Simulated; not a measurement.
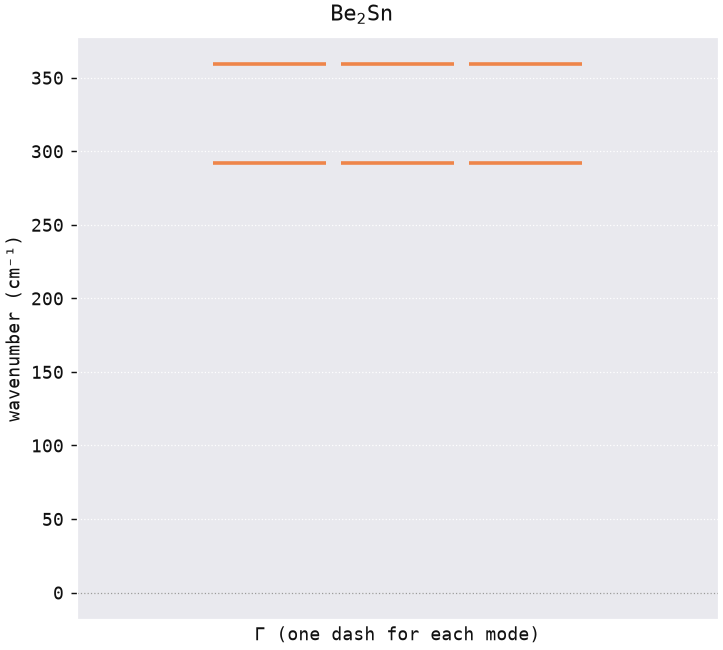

Plotted: zone-centre optical phonon frequencies (the three acoustic modes are left out) for Be₂Sn, space group Fm-3m (No. 225) (cell built by us, not taken from a database).

The given structure:
```yaml
crystal:
  lattice:
    - [0.00000, 2.87760, 2.87760]
    - [2.87760, 0.00000, 2.87760]
    - [2.87760, 2.87760, 0.00000]
  atoms:
    - { symbol: Sn, position: [0.00000, 0.00000, 0.00000] }
    - { symbol: Be, position: [0.25000, 0.25000, 0.25000] }
    - { symbol: Be, position: [0.75000, 0.75000, 0.75000] }
```

Method: harmonic phonon frequencies at the zone centre with atoms at rest in the given cell, without the long-range term of polar modes, the three translations left out, imaginary frequencies are negative; plane waves with PAW datasets, Γ-centred k mesh. Level: PBEsol, no spin polarisation.

```json
{"setting": "wave cutoff", "value": "420 eV"}
{"setting": "k mesh", "value": "12×12×12"}
{"setting": "occupations", "value": "Fermi–Dirac"}
{"setting": "smearing width", "value": "0.15 eV"}
{"setting": "pressure", "value": "0.3 GPa"}
{"setting": "phonon method", "value": "linear response"}
```

Question: What do the frequencies say about stability?

Answer: No frequency is imaginary, so the structure is stable to these displacements (zone-boundary modes weren't tested here).

Question: Where does the highest mode lie?

Answer: The highest mode lies at 359.4 cm⁻¹.

Keep in mind: metal sensitive to the k mesh.

The computed values:

| frequency (cm⁻¹) |
| --- |
| 291.8 |
| 291.8 |
| 291.8 |
| 359.4 |
| 359.4 |
| 359.4 |

Time and hardware: the PBEsol phonon run behind this took 26 s (wall time) on one thread of AMD EPYC 7R43 (Zen 3), with a peak memory of 0.69 GiB. The command was `dft run input.yaml --threads 1 --pin off --max-ram 1228MiB --backend cpu --events-out ev --progress --plain --runs-dir out`. The host was shared, so the time is rough. The program was a development build.
